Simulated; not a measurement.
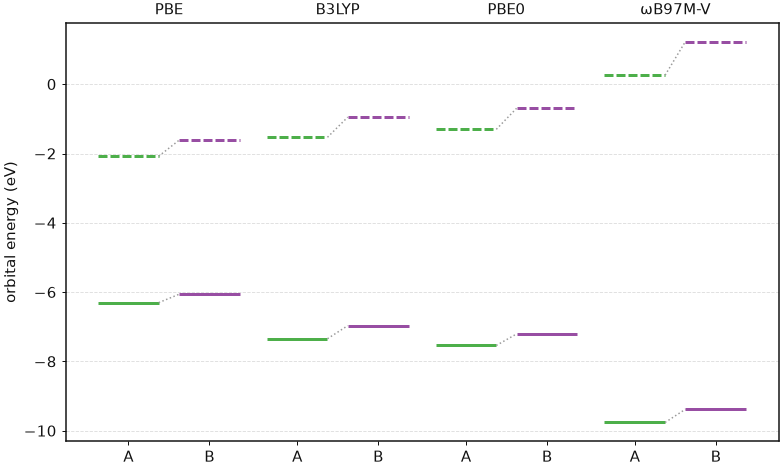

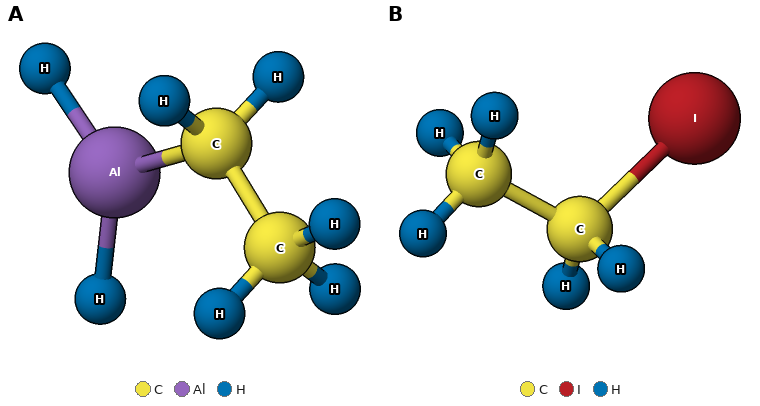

One change: A, C₂H₇Al (SMILES C[CH2][AlH2]), becomes B, C₂H₅I (SMILES CCI). AlH₂ on C is replaced by I. HOMO (solid) and LUMO (dashed) computed in def2-TZVPP at PBE0-D4/def2-TZVP geometries, both minima by their frequencies, gas phase. Empty levels above zero depend strongly on the basis.

### What does the change do to HOMO and LUMO?

PBE: the HOMO rises by 0.24 eV, the LUMO rises by 0.46 eV, and the separation goes from 4.22 to 4.44 eV. B3LYP: the HOMO rises by 0.38 eV, the LUMO rises by 0.58 eV, and the separation goes from 5.81 to 6.02 eV. PBE0: the HOMO rises by 0.33 eV, the LUMO rises by 0.61 eV, and the separation goes from 6.24 to 6.51 eV. ωB97M-V: the HOMO rises by 0.38 eV, the LUMO rises by 0.97 eV, and the separation goes from 10.02 to 10.61 eV.

### Do the functionals agree on the effect?

They agree on the direction for both levels; the HOMO shift lies between 0.24 and 0.38 eV and the LUMO shift between 0.46 and 0.97 eV, while the separations themselves differ by up to 6.2 eV between functionals.

Known limits of this run: core potentials past krypton; spin-orbit coupling is left out, and with I it can shift these values.
